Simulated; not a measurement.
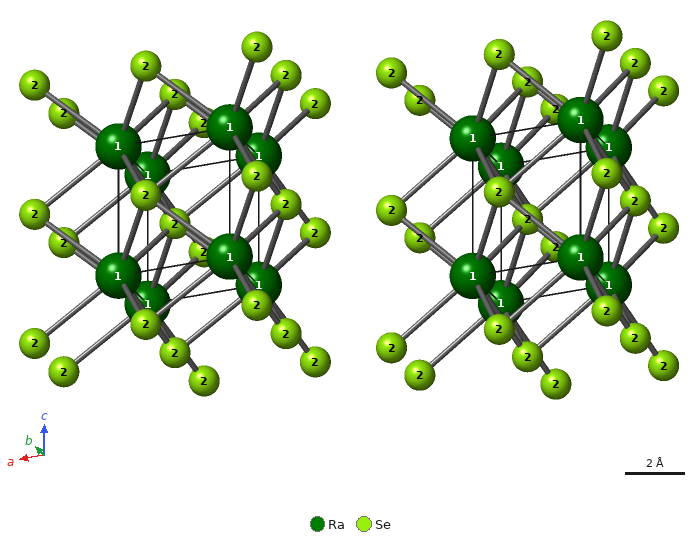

Two geometries of a crystal of RaSe (built on the WC type) (coarse preliminary run), drawn at one scale. One is the start of a relaxation, the other its converged end. Style: ball-and-stick. Shown: the cell of the calculation, from a free direction.

All numbers below come from DFT PBEsol, scalar-relativistic, plane waves, PAW. (plane-wave cutoff 600 eV; k-point mesh 4 × 4 × 4; occupations gaussian; smearing width 0.05 eV; no spin polarisation; cell relaxed at fixed volume; force threshold 0.04 eV/Å; at most 40 steps)

### Which of the two is the end point?

The left one is the relaxed one. No atom moves by more than 0.005 Å relative to the cell. The drawn cell changes at constant volume: a = b 4.920 → 5.075 Å (+3.2 %), c 4.802 → 4.512 Å (−6.0 %). Among the contacts that change: Ra1–Se2 3.719 → 3.698 Å. Bond angles that change, for instance: Se2–Ra1–Se2 80.4° → 75.2°, Ra1–Se2–Ra1 80.4° → 75.2°, Se2–Ra1–Se2 82.8° → 86.7°. The space group stays P-6m2 (No. 187). After 2 accepted moves (3 points after the start) the energy has fallen by 45.9 meV per atom. All forces vanish by symmetry, so only the cell relaxes. The pressure goes from −5.53 to −5.32 GPa. The SCF was repeated once at an unchanged geometry on a basis and grid sized afresh for the cell, which shifted the energy by less than 0.05 meV per atom at most.

Run time: the PBEsol fixed-volume relaxation behind this (2 atoms in its input) took 7.1 s (wall time) on 4 threads of Arm Neoverse V1, with a peak memory of 0.59 GiB. The command was `dft run input.yaml --threads 4 --pin off --max-ram 8192MiB --backend cpu --events-out ev --progress --plain --runs-dir out`. The host was shared, and the program was a development build.
